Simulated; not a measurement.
# Quasiparticle gap of SrTiO3 (I4/mcm)

Wanted: the gap of SrTiO3 (I4/mcm) with a many-body correction, and the time that it takes.

Method: HSE06, then G0W0 on it, plane waves, PAW, in the unnamed code.

### 1. The starting structure

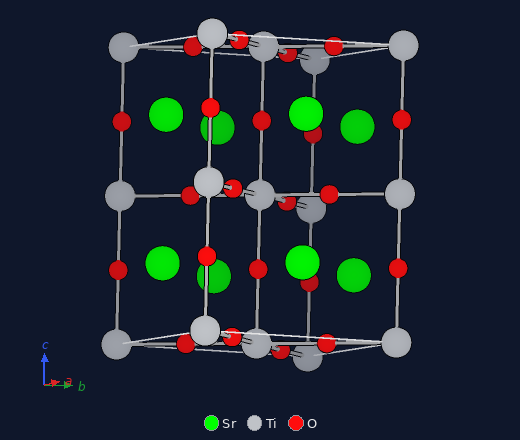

The cell as given, from a free direction (strontium green, titanium light grey, oxygen red). This picture shows the conventional cell, with its axes. Some periodic images of atoms are drawn too.

The cell and positions come from the Crystallography Open Database and are kept as given unless a step says otherwise. The default PAW set here is soft_2. Its files were made with PBE.

### 2. The starting point: HSE06

HSE06 mixes in a quarter of exact exchange at short range.

This step: DFT, HSE06, plane waves, PAW.

File input.yaml:

```yaml
crystal:
  lattice:
    - [-2.7555, 2.7555, 3.898]
    - [2.7555, -2.7555, 3.898]
    - [2.7555, 2.7555, -3.898]
  atoms:
    - { symbol: Sr, position: [0.75, 0.25, 0.5] }
    - { symbol: Sr, position: [0.25, 0.75, 0.5] }
    - { symbol: Ti, position: [0.0, 0.0, 0.0] }
    - { symbol: Ti, position: [0.5, 0.5, 0.0] }
    - { symbol: O, position: [0.25, 0.25, 0.0] }
    - { symbol: O, position: [0.75, 0.75, 0.0] }
    - { symbol: O, position: [0.7451, 0.2451, 0.9902] }
    - { symbol: O, position: [0.2451, 0.2549, 0.5] }
    - { symbol: O, position: [0.2549, 0.7549, 0.0098] }
    - { symbol: O, position: [0.7549, 0.7451, 0.5] }
kpoints:
  mp_grid: { grid: [4, 4, 4] }
  band_path:
    path:
      - [0.0, 0.0, 0.0]
      - [0.0, 0.0, 0.5]
      - [0.25, 0.25, 0.25]
      - [0.0, 0.5, 0.0]
      - [0.5, 0.5, -0.5]
      - [0.37492725, 0.62507275, -0.37492725]
      - [-0.37492725, 0.37492725, 0.37492725]
      - [-0.24985449, 0.24985449, 0.5]
    npoints: 1
hamiltonian:
  xc: hse06
scf:
  occupations: { method: fixed }
  n_extra_bands: 7
output:
  eigenvalues: true
  write_density: true
  write_potential: true
  elf: true
  volumetric_format: npy
```

The run is started by

```console
dft run input.yaml --threads 3 --pin off --max-ram 92160MiB --backend cuda --events-out ev --progress --plain --runs-dir out --devices 1 --max-vram 13GiB  # rebuilt from the run's record
```

Numbers of over 12 decimals in the logs are rounded to 6 here.

The log of the run:

```text
scf.n_extra_bands = 7 over 40 filled bands (N_el = 80.0): the run solves 47 bands
GPUs: using 1 of 1 available (devices: 1).
Engine: dft, x86_64-unknown-linux-gnu
Pseudopotentials: kind: paw
Pseudopotential: Sr, paw, valence charge 10, recommended cutoff 420 eV (normal), Sr.paw
Pseudopotential: Ti, paw, valence charge 12, recommended cutoff 420 eV (normal), Ti.paw
Pseudopotential: O, paw, valence charge 6, recommended cutoff 420 eV (normal), O.paw
Functional definition: HSE06
  parameter a = 0.25
  parameter omega = 0.11/bohr
  exchange = pbe_x - a*pbe_x_sr(omega) + a*exact_x_sr(omega)
  correlation = pbe_c
davidson cushion auto → on  (no smearing: the cushion is to keep the highest requested band from converging to the state above it; pin scf.eigensolver.cushion to override)
device memory: the entry about to start is reckoned to put 2.5 GiB on a device that reports 47.4 GiB free (of which the cap on the GPU budget leaves the run 13.0 GiB)
GPU FFT provider: cuFFT
GPU libraries: cuBLAS 13.8.2, cuFFT 12.4.0, cuSOLVER 12.3.4
Crystal: 10 atoms, lattice volume = 118.387 Å³
Basis set: ecut = 420 eV, 2277 PW (Γ)
Bands: 47, of which v1, the nominal top of the filled ones, is band 40 counted from 1 (39 counted from 0)
Symmetry: 16 space group operations
Space group: I4/mcm (ITA 140), of the structure as read, at distance tolerance 4.9e-5 Å
k-points: 13 of 64
Non-local potential: Sr, projectors of the file, l = 0: 3, l = 1: 2, l = 2: 2
Non-local potential: Ti, projectors of the file, l = 0: 3, l = 1: 2, l = 2: 3, l = 3: 1
Non-local potential: O, projectors of the file, l = 0: 2, l = 1: 2, l = 2: 1
PAW form: soft (Blöchl's): semilocal exchange-correlation on the pseudo side does not see the compensation charge
PAW frozen core: Sr, regenerated for the run's functional, and the local potential with it (the file was generated under x = pbe(κ = 0.804, μ = 0.219515), c = pbe(β = 0.066725))
PAW frozen core: Ti, regenerated for the run's functional, and the local potential with it (the file was generated under x = pbe(κ = 0.804, μ = 0.219515), c = pbe(β = 0.066725))
PAW frozen core: O, regenerated for the run's functional, and the local potential with it (the file was generated under x = pbe(κ = 0.804, μ = 0.219515), c = pbe(β = 0.066725))
PAW one-centre angular grid: Sr, 110 points (default); XC on 64 Gauss nodes
PAW one-centre angular grid: Ti, 590 points (default); XC on 64 Gauss nodes
PAW one-centre angular grid: O, 110 points (default); XC on 96 Gauss nodes
Initial density: superposition of atomic densities (neutral atoms: chi_scale 0, normalization atom), corrected by the library's trained network
Initial wavefunctions: pseudopotential atomic-orbital guess
GPU buffer pool allocated for 64000 grid points (all kernels)
GPU transforms: local potential and band sums: pruned to the plane-wave sphere, on 40×40×40
Functional: x = pbe(κ = 0.804, μ = 0.219515), c = pbe(β = 0.066725), warm-up for x = pbe(κ = 0.804, μ = 0.219515) + 0.25 (exact − pbe) at short range (hse, ω = 0.207870 Å⁻¹), c = pbe(β = 0.066725); HSE06 as pw.x's `hse` composes it (authors' and Libxc's form: `xc: wpbeh`)
SCF iter   1: F=—  HF=-15508.920521 eV  |F-HF|=—  |Δ(HF+E_count)|=         —  Δρ=2.06e-3  dr2=2.08e-3  ethr=1.77e-3  ⟨swp⟩=6.8  Hψ=2836  notcnv=0
preconditioner: auto → none  [insulator: Δε(μ)=1.889 eV  Ē_g=11.380 eV  n_scr=26 (ndim 8)  ℏωp=26.4 eV  f_vac=0.000]
SCF iter   2: F=—  HF=-15508.924962 eV  |F-HF|=—  |Δ(HF+E_count)|=   4.44e-3  Δρ=8.92e-4  dr2=5.57e-4  ethr=2.60e-6  ⟨swp⟩=6.4  Hψ=2499  notcnv=0  defer=3
SCF iter   3: F=-15508.924921 eV  HF=-15508.925072 eV  |F-HF|=1.51e-4  |Δ(HF+E_count)|=   1.10e-4  Δρ=6.30e-4  dr2=3.05e-4  ethr=6.97e-7  ⟨swp⟩=4.5  Hψ=1708  notcnv=0  defer=1
SCF 1 stopped early in 3 iterations: F = -15508.924921 eV  dr2 = 3.05e-4
  greatest PAW one-centre occupation: 0.999 electrons in one spin orbital (limit 2), on the Ti atom at site 3 (counted from 0), in its partial waves of l = 0
device memory: the entry about to start is reckoned to put 3.0 GiB on a device that reports 47.3 GiB free (of which the cap on the GPU budget leaves the run 13.0 GiB)
GPU FFT provider: cuFFT
GPU libraries: cuBLAS 13.8.2, cuFFT 12.4.0, cuSOLVER 12.3.4
Initial density: handed on by an earlier stage of this run
Initial wavefunctions: those handed on with the density
GPU buffer pool allocated for 64000 grid points (all kernels)
GPU transforms: local potential and band sums: pruned to the plane-wave sphere, on 40×40×40
Functional: x = pbe(κ = 0.804, μ = 0.219515) + 0.25 (exact − pbe) at short range (hse, ω = 0.207870 Å⁻¹), c = pbe(β = 0.066725); HSE06 as pw.x's `hse` composes it (authors' and Libxc's form: `xc: wpbeh`)
Exchange kernel: α = 0.2500, screened, ω = 0.2079 Å⁻¹, Wigner–Seitz truncation, v(0) = 1045.9889 eV·Å³, q-mesh 4×4×4, nearest image of the exchange supercell L = 22.04 Å, pair-density grid 24×24×24, without the augmentation charges, whose exchange is taken in its separable form by FFT convolution over the k-point mesh (sized by the pseudopotential files, 32×32×30 at the most), smooth part of the exact exchange by density-matrix convolution in up to 3.44 GiB of GPU memory as planned if the GPU has room (build and FFT work areas not counted)
Frozen-core exchange: fock
SCF iter   1: F=—  HF=-15512.667146 eV  |F-HF|=—  |Δ(HF+E_count)|=         —  Δρ=2.58e-2  dr2=1.17e0  ethr=3.81e-6  ⟨swp⟩=8.2  Hψ=3352  notcnv=0
preconditioner: auto → none  [insulator: Δε(μ)=4.161 eV  Ē_g=14.327 eV  n_scr=26 (ndim 8)  ℏωp=26.4 eV  f_vac=0.000]
SCF iter   2: F=—  HF=-15512.503334 eV  |F-HF|=—  |Δ(HF+E_count)|=   1.64e-1  Δρ=2.47e-2  dr2=7.52e-1  ethr=3.81e-6  ⟨swp⟩=7.8  Hψ=3037  notcnv=0
SCF iter   3: F=—  HF=-15512.345868 eV  |F-HF|=—  |Δ(HF+E_count)|=   1.57e-1  Δρ=3.74e-3  dr2=2.11e-2  ethr=3.81e-6  ⟨swp⟩=6.2  Hψ=2648  notcnv=0
SCF iter   4: F=—  HF=-15512.402281 eV  |F-HF|=—  |Δ(HF+E_count)|=   5.64e-2  Δρ=2.97e-3  dr2=1.41e-2  ethr=3.81e-6  ⟨swp⟩=4.7  Hψ=2049  notcnv=0
iter 5 solved again at ethr=2.54e-7 eV; its pass at ethr=3.81e-6 eV (dr2=2.03e-4 eV) is discarded
SCF iter   5: F=—  HF=-15512.398656 eV  |F-HF|=—  |Δ(HF+E_count)|=   3.62e-3  Δρ=7.11e-4  dr2=2.51e-4  ethr=2.54e-7  ⟨swp⟩=2.5  Hψ=3229  notcnv=0
SCF iter   6: F=-15512.399299 eV  HF=-15512.399306 eV  |F-HF|=7.17e-6  |Δ(HF+E_count)|=   6.50e-4  Δρ=1.69e-4  dr2=1.87e-5  ethr=2.54e-7  ⟨swp⟩=3.1  Hψ=1782  notcnv=0
SCF 2 stopped early in 6 iterations: F = -15512.399299 eV  dr2 = 1.87e-5
  greatest PAW one-centre occupation: 1.000 electrons in one spin orbital (limit 2), on the Ti atom at site 3 (counted from 0), in its partial waves of l = 0
hybrid outer 1: dexx = +6.455e-2 eV, tail = 1.88e-4 eV
GPU FFT provider: cuFFT
GPU libraries: cuBLAS 13.8.2, cuFFT 12.4.0, cuSOLVER 12.3.4
GPU buffer pool allocated for 64000 grid points (all kernels)
GPU transforms: local potential and band sums: pruned to the plane-wave sphere, on 40×40×40
Exchange kernel: α = 0.2500, screened, ω = 0.2079 Å⁻¹, Wigner–Seitz truncation, v(0) = 1045.9889 eV·Å³, q-mesh 4×4×4, nearest image of the exchange supercell L = 22.04 Å, pair-density grid 24×24×24, without the augmentation charges, whose exchange is taken in its separable form by FFT convolution over the k-point mesh (sized by the pseudopotential files, 32×32×30 at the most), smooth part of the exact exchange by density-matrix convolution in up to 3.44 GiB of GPU memory as planned if the GPU has room (build and FFT work areas not counted)
Frozen-core exchange: fock
SCF iter   1: F=—  HF=-15512.397848 eV  |F-HF|=—  |Δ(HF+E_count)|=         —  Δρ=1.10e-4  dr2=1.18e-5  ethr=1.18e-6  ⟨swp⟩=3.2  Hψ=1469  notcnv=0
preconditioner: auto → none  [insulator: Δε(μ)=3.363 eV  Ē_g=13.582 eV  n_scr=26 (ndim 8)  ℏωp=26.4 eV  f_vac=0.001]
iter 2 solved again at ethr=6.20e-10 eV; its pass at ethr=1.38e-8 eV (dr2=4.96e-7 eV) is discarded
SCF iter   2: F=—  HF=-15512.397846 eV  |F-HF|=—  |Δ(HF+E_count)|=   1.68e-6  Δρ=3.27e-5  dr2=8.76e-7  ethr=6.20e-10  ⟨swp⟩=3.5  Hψ=3257  notcnv=0
SCF iter   3: F=—  HF=-15512.397851 eV  |F-HF|=—  |Δ(HF+E_count)|=   4.57e-6  Δρ=2.06e-5  dr2=3.12e-7  ethr=6.20e-10  ⟨swp⟩=5.0  Hψ=2034  notcnv=0
SCF iter   4: F=—  HF=-15512.397851 eV  |F-HF|=—  |Δ(HF+E_count)|=   6.02e-8  Δρ=1.33e-5  dr2=1.96e-7  ethr=3.79e-10  ⟨swp⟩=4.0  Hψ=1951  notcnv=0
SCF iter   5: F=-15512.397851 eV  HF=-15512.397851 eV  |F-HF|=6.80e-9  |Δ(HF+E_count)|=   4.89e-8  Δρ=3.55e-6  dr2=2.55e-8  ethr=2.34e-10  ⟨swp⟩=3.2  Hψ=1512  notcnv=0
SCF 3 converged in 5 iterations: F = -15512.397851 eV  dr2 = 2.55e-8
hybrid outer 2: dexx = +5.137e-6 eV, tail = 1.14e-7 eV, Δε = 3.70e-3 eV (about 1.06e-4 eV left of the loop's levels)
device memory: the entry about to start is reckoned to put 0.9 GiB on a device that reports 45.6 GiB free (of which the cap on the GPU budget leaves the run 13.0 GiB)
NSCF: frozen V_eff on 8 k-points
hybrid SCF converged: 2 outer / 11 inner (+3 warm-up), last move |dexx| = 5.14e-6 eV, tail = 1.14e-7 eV
Stability not checked: this state was not tested for a lower state beside it, because the functional holds exact exchange (a hybrid, or Hartree-Fock), whose exchange loop this test does not read (fock_operator; see scf.lower_state_search)
Free energy (F): -15512.397851 eV
Frozen-core exchange: fock
Harris-Foulkes:  -15512.397851 eV  (|F-HF|=6.80e-9)
Internal energy: -15512.397851 eV  (E = F + TS)
E sigma→0 (E₀):  -15512.397851 eV
Fermi energy:    9.047695 eV
--- Per-component energies (eV) ---
  E_band       = -575.833284
  E_kinetic    = 2102.194093
  E_local      = -4727.247167  (includes V_loc(G=0)·N_el)
  E_nonlocal   = 681.821024
  E_hartree    = 1650.022890
  E_xc         = -797.025377
  E_vxc        = -913.014728  (∫ρ·V_xc dr)
  E_exx        = -243.679313  (= α·E_x^exact, valence–valence)
  E_paw        = -8382.787613  (= ΣΔE_a)
  E_vpaw       = -532.284966  (= ΣTr[D̂ρ^β])
  E_aug_tail   = 0.015117  (compensation charges beyond the density's cutoff)
  E_ewald      = -5794.463639
  E_core_change = -1.247866  (= ΣΔE_core)
  E_smearing   = -0.000000  (= −TS)
  E_closure    = -0.000000  (closes the sum)
  Σ components = -15512.397851   (vs F -15512.397851, Δ=-1.82e-12)
--- Band table (eV; the first three rows and the last of 13) ---
  k-point 0: bands = [... 36 lower, 8.6805, 9.0412, 9.0477, 9.0477, 12.4072, 12.4072, 12.4082, 14.8512, ... 3 higher]
  k-point 1: bands = [... 36 lower, 8.3352, 8.4163, 8.4164, 9.0048, 12.4982, 13.5425, 13.5437, 14.8397, ... 3 higher]
  k-point 2: bands = [... 36 lower, 7.3588, 8.2592, 8.2595, 8.9622, 12.5942, 14.5399, 14.5411, 14.5535, ... 3 higher]
  k-point 12: bands = [... 36 lower, 7.3532, 8.2618, 8.2618, 8.9609, 12.5958, 14.5228, 14.5228, 14.5800, ... 3 higher]
```

Wall time 22 s (1 × NVIDIA H100 80GB HBM3 (shared by 6 runs) with 3 threads of AMD EPYC 7R13 (Zen 3), shared host); peak memory 1.5 GiB.

This step gave:

```yaml
gap: 3.359 eV
valence_top_at: Γ
conduction_bottom_at: Γ
least_direct_gap: 3.359 eV
exact_exchange_fraction: 0.25
```

Over mesh and listed points the gap is 3.359 eV, direct, at k = Γ.

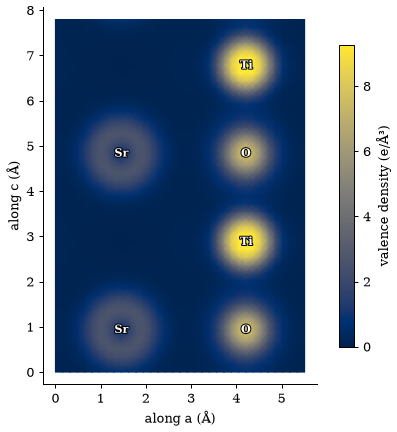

Valence density in the ac plane of the conventional cell at fractional y = 0.000, with atoms of Sr and Ti and O within 0.2 Å of it. It is the smooth field of the valence electrons, not physical close to the nuclei. The map starts off the cell's origin, so that atoms lie inside it.

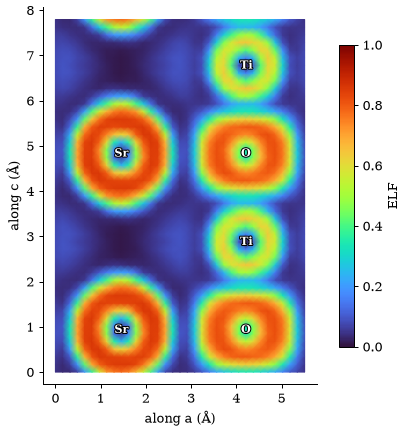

ELF in the ac plane of the conventional cell at fractional y = 0.000, with atoms of Sr and Ti and O within 0.2 Å of it. It is the smooth field of the valence electrons, not physical close to the nuclei. The map starts off the cell's origin, so that atoms lie inside it.

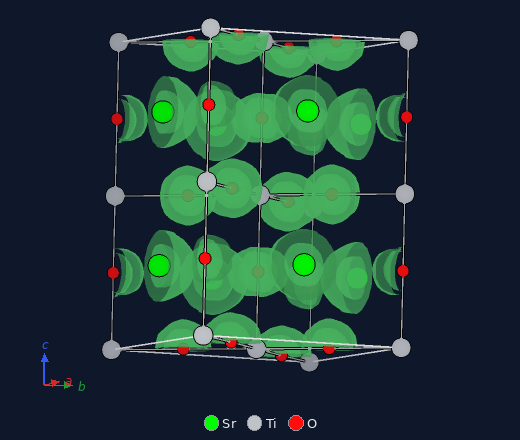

Surface of ELF = 0.79.

(Part 1 of 2 ends here.)

[Paths, hosts, dates, memory and timing lines, banners, echoed tables and standing remarks are left out of the program output.]

[Logs are printed without paths, hosts, clocks, repeated set-up lines and the standing remarks that a program may print on its own settings, such as how far it seeks lower states.]

[Runs of the session that timed out or met a known fault of the program may be left out.]

[Cells called generated may have been cut or substituted from an entry of the Crystallography Open Database or the Materials Project.]

[Hosts, paths, dates, database ids (printed as entryN), source tags and the programs' standing remarks are cut or masked in the printed files.]

[Where an RPA ε∞ is given, it is that of the G0W0 mesh and is not shown converged in it. Names of k-points follow the symmetry that the program found, which can be lower than the space group named. Band edges on a path are those of the sampled points; other points can move an edge, and change direct to indirect where valleys lie close.]

[Hybrid gaps are those of their k-mesh and are not shown converged in it.]
